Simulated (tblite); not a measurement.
## Frequency calculation of C₂H₇BF (charge −1)

The run: frequency calculation of C₂H₇BF, charge −1, SMILES C[BH-](C)F. Method and program: GFN2-xTB harmonic vibrations, gas phase (tblite 0.8.0).

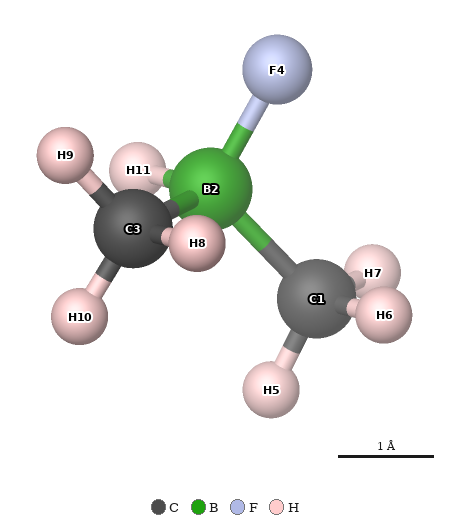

*The structure (ball-and-stick view, seen at a tilt; atoms are numbered from 1 in the order of the input).*

Bond lengths as drawn: B–C 1.65 Å, B–F 1.46 Å, B–H 1.23 Å and C–H 1.09 Å.

Input file
```
{"job": {"kind": "ir", "xc": "GFN2-xTB", "basis": "xTB"}, "charge": -1, "multiplicity": 1}
C     -1.323147     0.343752    -0.027945
B     -0.080834    -0.720425     0.176724
C      1.338968    -0.060866    -0.339250
F      0.039424    -1.024851     1.600453
H     -1.472485     0.581325    -1.084183
H     -1.142572     1.286959     0.492566
H     -2.268658    -0.053279     0.349452
H      1.566325     0.874249     0.177386
H      2.185905    -0.731150    -0.173832
H      1.307348     0.160498    -1.409087
H     -0.309270    -1.780761    -0.392928
```

The first line tells a small driver script what to run in tblite; the rest is the geometry in Å.

Hardware: 1 CPU thread, shared host.

Run as:
```bash
OMP_NUM_THREADS=1 python <driver script> task.json out
```

Output
```
mode    cm-1     km/mol
  1     131.5      0.01
  2     154.6      0.05
  3     267.7      1.99
  4     317.3      1.18
  5     386.4      0.63
  6     672.1     27.04
  7     749.3     27.97
  8     755.1      2.95
  9     786.7      0.19
 10     920.0     65.94
 11     924.6     40.81
 12     982.1     85.30
 13    1113.0    237.79
 14    1125.3    253.41
 15    1366.2      0.37
 16    1375.8      1.12
 17    1542.1      4.81
 18    1546.0      8.28
 19    1546.9      0.33
 20    1553.4      8.00
 21    2135.8    518.95
 22    2941.1     45.44
 23    2945.1     72.48
 24    2950.1    336.33
 25    2953.4    301.48
 26    2967.2    116.51
 27    2974.7     48.12
ZPE 227.789  H(298)-E 245.863  G(298)-E 153.535 kJ/mol  S 309.67 J/(mol K)
```

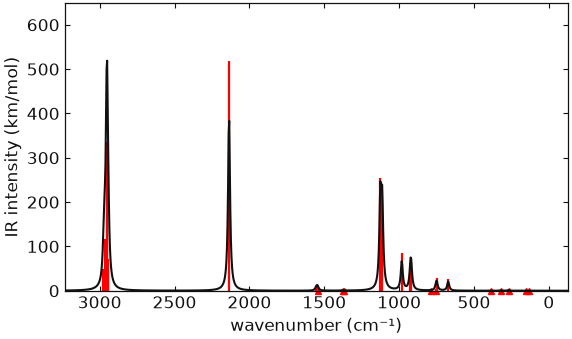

*Harmonic infrared spectrum, unscaled: sticks (degenerate modes added up, dark ones marked on the axis) with a Lorentzian envelope of 16 cm⁻¹ full width, scaled to the tallest stick.*

27 modes from 132 to 2975 cm⁻¹, none imaginary. The strongest line is at 2136 cm⁻¹ (519 km/mol).

Summary

- outcome: converged
- total energy: −382.5470 eV
- zero-point energy: 54.4430 kcal/mol
- peak memory: 0.34 GiB

Run time: the GFN2-xTB harmonic vibrations run behind this (11 atoms in its input) needed 0.14 s (wall time) on one thread of Arm Neoverse V2. The machine was shared with other jobs.
